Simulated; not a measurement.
# Run report: C4H10 (charge +1), geometry relaxation (part 1 of 2)

The run: geometry relaxation of C4H10, charge +1, multiplicity 2. Method and program: HF/3-21G, UHF.

The geometry was optimised with HF/3-21G. Figures and captions count atoms from 1; the log counts them from 0 in places.

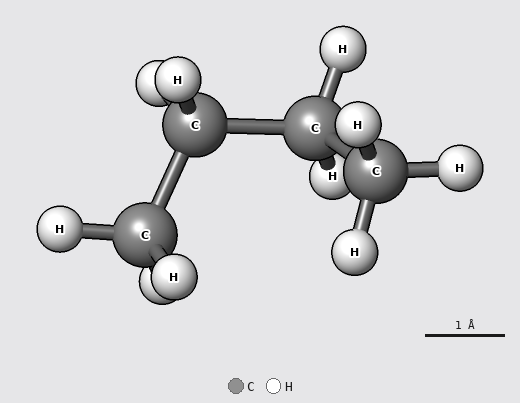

**Figure 1.** The starting structure (ball-and-stick view, seen at a tilt). Bond lengths as drawn: C–C 1.54 Å and C–H 1.08 to 1.09 Å.

**Input**
```yaml
crystal:
  periodic: [false, false, false]
  atoms:
    - {symbol: C, position_ang: [-0.841905, 0.816732, 1.181303]}
    - {symbol: C, position_ang: [0.294862, -0.200322, 0.958306]}
    - {symbol: C, position_ang: [0.906287, -0.125162, -0.456513]}
    - {symbol: C, position_ang: [-0.071136, -0.569324, -1.562737]}
    - {symbol: H, position_ang: [-1.679782, 0.622548, 0.522811]}
    - {symbol: H, position_ang: [-1.203459, 0.769660, 2.202855]}
    - {symbol: H, position_ang: [-0.488999, 1.825842, 0.994704]}
    - {symbol: H, position_ang: [1.076577, -0.017221, 1.689074]}
    - {symbol: H, position_ang: [-0.076659, -1.205685, 1.133003]}
    - {symbol: H, position_ang: [1.787113, -0.758768, -0.492734]}
    - {symbol: H, position_ang: [1.235961, 0.891541, -0.648692]}
    - {symbol: H, position_ang: [0.415371, -0.556118, -2.532087]}
    - {symbol: H, position_ang: [-0.932600, 0.085343, -1.614171]}
    - {symbol: H, position_ang: [-0.421630, -1.579087, -1.375123]}
basis:
  gaussian: {orbitals: 3-21G.json}
total_charge: 1
magnetization: {spin_polarized: true, initial_magnetization: 1}
hamiltonian: {xc: hf}
relax: {}
```

Machine: 1 thread of Arm Neoverse V2, 24 GiB of memory available, shared host.

Run as:
```bash
dft run job.yaml --threads 1 --pin off --max-ram 3480MiB --events-out events.jsonl --progress --plain --runs-dir runs
```

**The program's output**
```
The last accepted step is kept in runs//last_step.txt (removed where the run ends without a failure and the disk answers)
Functional definition: HF
  name "HF"
  exchange = exact_x
  correlation = 0
767 factors; integrals over basis functions are off by at most 5.2e-4 eV
mean field evaluation 1: about -4242.4585 eV, gradient 2.2e1 eV
mean field evaluation 2: about -4242.4417 eV, gradient 2.2e1 eV
mean field evaluation 4: about -4245.0039 eV, gradient 2.0e0 eV
mean field evaluation 8: about -4245.1732 eV, gradient 5.5e-1 eV
mean field evaluation 16: about -4245.7365 eV, gradient 8.1e-3 eV
mean field evaluation 32: about -4245.7064 eV, gradient 2.4e-1 eV
mean field evaluation 64: about -4245.1249 eV, gradient 4.9e0 eV
mean field evaluation 96: about -4245.1726 eV, gradient 1.7e0 eV
mean field evaluation 128: about -4243.7018 eV, gradient 2.9e0 eV
mean field evaluation 160: about -4245.0444 eV, gradient 1.0e-4 eV
mean field evaluation 192: about -4245.7273 eV, gradient 7.4e-1 eV
mean field -4245.73647733 eV, -156.0279376785 hartree, gradient 9.4e-6 eV, S^2 0.757872; 7 other end points of the search recorded, 0 dependent functions left out
the calculation of the forces begins
reference -4245.73647733 eV, -156.0279376785 hartree; 17, 16 occupied and 39, 40 virtual orbitals, 767 factors
relax step   1: F+E_penalty+E_count = -4245.73647733 eV  Δ(F+E_penalty+E_count) = +0.000e0 eV  max|allowed force component| = 7.833e0 eV/Å  Δτ_max = 0.0000 Å  (402 SCF iters, accepted)
these checks for a lower state are left out or cut short: starts, cluster_reference, orbital_swaps, neighbouring_geometries, increment
767 factors; integrals over basis functions are off by at most 5.1e-4 eV
mean field -4246.79653932 eV, -156.0668942379 hartree, gradient 3.7e-5 eV, S^2 0.758534; 0 other end points of the search recorded, 0 dependent functions left out
[... from here on the field's lines of each further geometry are left out, up to the last ...]
relax step   2: F+E_penalty+E_count = -4246.79653932 eV  Δ(F+E_penalty+E_count) = -1.060e0 eV  max|allowed force component| = 3.066e0 eV/Å  Δτ_max = 0.1196 Å  (33 SCF iters, accepted)
relax step   3: F+E_penalty+E_count = -4247.25550025 eV  Δ(F+E_penalty+E_count) = -4.590e-1 eV  max|allowed force component| = 1.461e0 eV/Å  Δτ_max = 0.1908 Å  (31 SCF iters, accepted)
relax step   4: F+E_penalty+E_count = -4247.40980569 eV  Δ(F+E_penalty+E_count) = -1.543e-1 eV  max|allowed force component| = 3.889e-1 eV/Å  Δτ_max = 0.0919 Å  (35 SCF iters, accepted)
relax step   5: F+E_penalty+E_count = -4247.42889094 eV  Δ(F+E_penalty+E_count) = -1.909e-2 eV  max|allowed force component| = 2.309e-1 eV/Å  Δτ_max = 0.0417 Å  (37 SCF iters, accepted)
relax step   6: F+E_penalty+E_count = -4247.43209772 eV  Δ(F+E_penalty+E_count) = -3.207e-3 eV  max|allowed force component| = 1.519e-1 eV/Å  Δτ_max = 0.0628 Å  (35 SCF iters, accepted)
relax step   7: F+E_penalty+E_count = -4247.43334643 eV  Δ(F+E_penalty+E_count) = -1.249e-3 eV  max|allowed force component| = 6.350e-2 eV/Å  Δτ_max = 0.0197 Å  (35 SCF iters, accepted)
relax step   8: F+E_penalty+E_count = -4247.43379302 eV  Δ(F+E_penalty+E_count) = -4.466e-4 eV  max|allowed force component| = 1.584e-2 eV/Å  Δτ_max = 0.0108 Å  (37 SCF iters, accepted)
relax step   9: F+E_penalty+E_count = -4247.43379279 eV  Δ(F+E_penalty+E_count) = +2.363e-7 eV  max|allowed force component| = 3.943e-2 eV/Å  Δτ_max = 0.0144 Å  (37 SCF iters, rejected (line search))
relax step  10: F+E_penalty+E_count = -4247.43391314 eV  Δ(F+E_penalty+E_count) = -1.201e-4 eV  max|allowed force component| = 2.171e-3 eV/Å  Δτ_max = 0.0070 Å  (30 SCF iters, accepted)
the calculation of the forces begins
reference -4247.43397586 eV, -156.0903195989 hartree; 17, 16 occupied and 39, 40 virtual orbitals, 767 factors
relax step  11: F+E_penalty+E_count = -4247.43397586 eV  Δ(F+E_penalty+E_count) = -6.272e-5 eV  max|allowed force component| = 5.162e-3 eV/Å  Δτ_max = 0.0102 Å  (37 SCF iters, accepted)
```

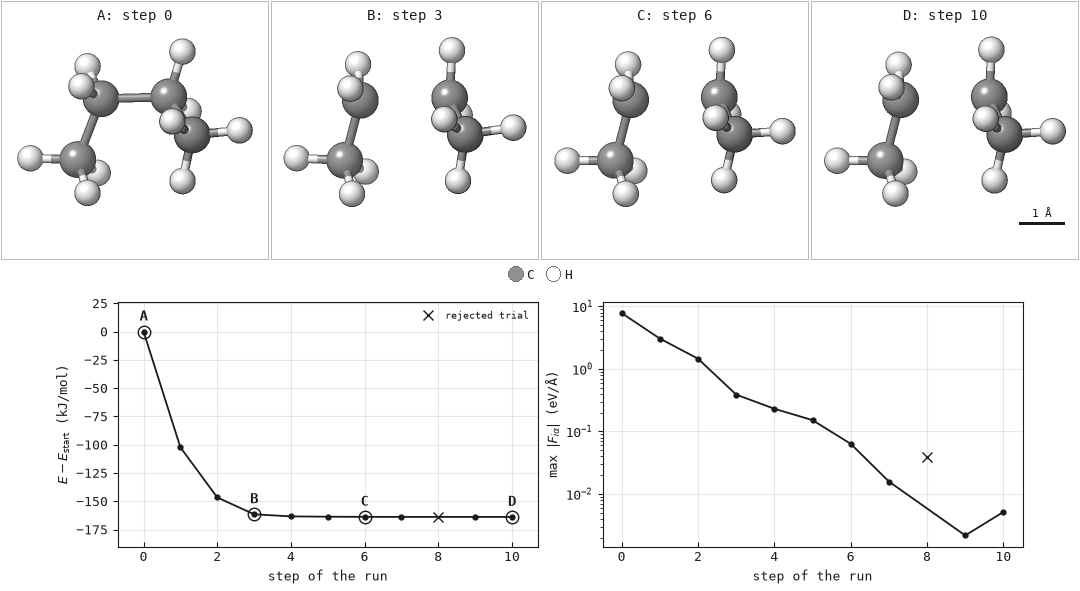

**Figure 2.** Frames of the relaxation (ball-and-stick view, seen at a tilt) above the curves, on which the letters mark them (the first geometry is step 0 here and step 1 in the log).

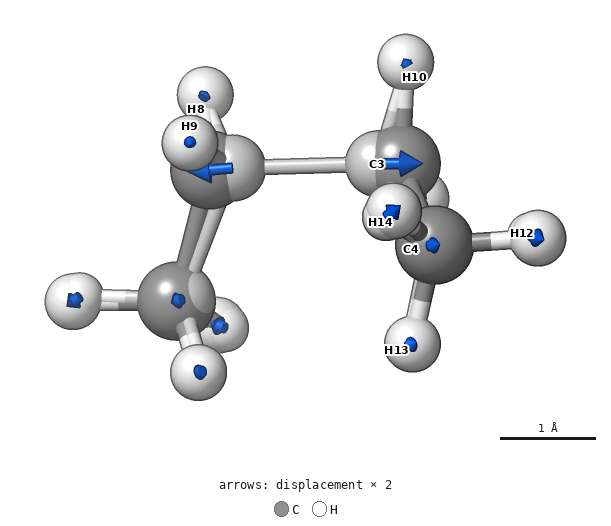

**Figure 3.** Start (faint) and end (solid) with the displacements as blue arrows, magnified 2 times (ball-and-stick view, seen at a tilt). The two geometries are laid on each other by the best rigid fit. Over 10 geometry steps the energy falls by 163.8 kJ/mol. The largest force component goes from 7.8 to 0.0052 eV/Å. The line search rejected the trial step at point 8 (counted from 0) and went back. The largest moves after the best rigid fit, 0.24 Å, are those of C2 and C3. Largest moves by element: C 0.24 Å, H 0.11 Å. Among the contacts that change: C2–C3 1.543 → 2.026 Å, C1–C2 1.542 → 1.492 Å, C1–H6 1.085 → 1.095 Å. Bonds break: C2–C3 (1.54 → 2.03 Å). Among the angles that change: C1–C2–H8 108.8° → 118.0°, C1–C2–H9 109.6° → 118.6°, H8–C2–H9 107.1° → 115.9°. (Atoms are counted from 1 in the order of the input.)

```
767 factors; integrals over basis functions are off by at most 5.5e-4 eV
mean field -4247.43397586 eV, -156.0903195989 hartree, gradient 2.5e-5 eV, S^2 0.757085; 1 other end points of the search recorded, 0 dependent functions left out
the calculation of the forces begins
reference -4247.43397586 eV, -156.0903195989 hartree; 17, 16 occupied and 39, 40 virtual orbitals, 767 factors
Total energy: -4247.43397586 eV, -156.0903195989 hartree
Atom 0 at    -0.863706     0.854801     1.244926 Å, force    -0.000996     0.002194     0.001763 eV/Å
Atom 1 at     0.192797    -0.196217     1.177654 Å, force     0.003191    -0.004962    -0.000796 eV/Å
Atom 2 at     0.989850    -0.124255    -0.683584 Å, force     0.003582     0.003140     0.003564 eV/Å
Atom 3 at    -0.058208    -0.604987    -1.630069 Å, force    -0.000391    -0.001825    -0.002312 eV/Å
Atom 4 at    -1.690182     0.664913     0.576440 Å, force     0.001601     0.000716     0.003560 eV/Å
Atom 5 at    -1.260674     0.817918     2.264663 Å, force     0.000718    -0.000548    -0.005162 eV/Å
Atom 6 at    -0.471062     1.851490     1.097053 Å, force    -0.001857    -0.002268    -0.001536 eV/Å
Atom 7 at     1.123354    -0.010920     1.686396 Å, force    -0.002362     0.000564    -0.001383 eV/Å
Atom 8 at    -0.110193    -1.226838     1.111778 Å, force     0.000909     0.002879    -0.000271 eV/Å
Atom 9 at     1.810770    -0.784157    -0.460629 Å, force    -0.002595     0.000775    -0.000670 eV/Å
Atom 10 at     1.210726     0.928617    -0.652013 Å, force    -0.000889    -0.002884     0.000294 eV/Å
Atom 11 at     0.401320    -0.585056    -2.623670 Å, force    -0.002780     0.001110     0.004304 eV/Å
Atom 12 at    -0.921362     0.042748    -1.667450 Å, force     0.003034    -0.001974    -0.001624 eV/Å
Atom 13 at    -0.353428    -1.628076    -1.441497 Å, force    -0.001166     0.003085     0.000271 eV/Å
Dipole moment:     0.282455    -0.076538     0.118001 e Å
```

**Trajectory as extended XYZ (Å, eV, eV/Å), 11 frames, from step=1 to step=11**
```
14
Properties=species:S:1:pos:R:3:forces:R:3 step=1 energy=-4245.73648
C    -0.8419    0.8167    1.1813    0.3502   0.6466  -2.4374
C     0.2949   -0.2003    0.9583   -3.8625  -0.9987   7.5359
C     0.9063   -0.1252   -0.4565    3.1518   1.1913  -7.8328
C    -0.0711   -0.5693   -1.5627   -1.7018  -0.2805   1.8729
H    -1.6798    0.6225    0.5228   -0.0372   0.0100   0.2219
H    -1.2035    0.7697    2.2029    0.3750  -0.5247   0.5068
H    -0.4890    1.8258    0.9947   -0.1078  -0.0134   0.1865
H     1.0766   -0.0172    1.6891    0.9413   0.0970  -0.8884
H    -0.0767   -1.2057    1.1330    0.2606  -0.1035  -0.7211
H     1.7871   -0.7588   -0.4927   -0.0696  -0.3332   1.2525
H     1.2360    0.8915   -0.6487   -0.2808   0.1090   0.7127
H     0.4154   -0.5561   -2.5321    0.7933   0.2081  -0.0189
H    -0.9326    0.0853   -1.6142    0.1218  -0.0329  -0.1865
H    -0.4216   -1.5791   -1.3751    0.0658   0.0248  -0.2041
14
Properties=species:S:1:pos:R:3:forces:R:3 step=2 energy=-4246.79654
C    -0.8346    0.8272    1.0842    0.2726  -0.4409   0.2735
C     0.2554   -0.2523    1.0050   -1.2881  -0.2188   3.0663
C     0.9364   -0.0706   -0.5072    1.3718   0.1961  -3.0313
C    -0.1363   -0.5642   -1.4898    0.5389   0.2210   0.0655
H    -1.6998    0.6333    0.4646    0.1865  -0.0900   0.1327
H    -1.1364    0.7370    2.1342   -0.1651   0.1843   0.0385
H    -0.4672    1.8339    0.9230    0.0685  -0.1919   0.0409
H     1.1514   -0.0779    1.6182   -0.4868   0.0039  -0.3535
H    -0.0787   -1.2884    1.0615    0.0281   0.5305  -0.0294
H     1.8111   -0.7249   -0.3806   -0.5317   0.2721  -0.0720
H     1.2228    0.9784   -0.5836   -0.2332  -0.4749  -0.0563
H     0.4240   -0.5440   -2.4318   -0.1538  -0.0979  -0.1717
H    -0.9883    0.0951   -1.5875    0.2403  -0.0256   0.0456
H    -0.4599   -1.5827   -1.3103    0.1521   0.1321   0.0512
```

The run behind this (14 atoms in its input) took 11 s (wall time) on one thread of Arm Neoverse V2. The machine was shared, so the time is rough. The program was a development build.
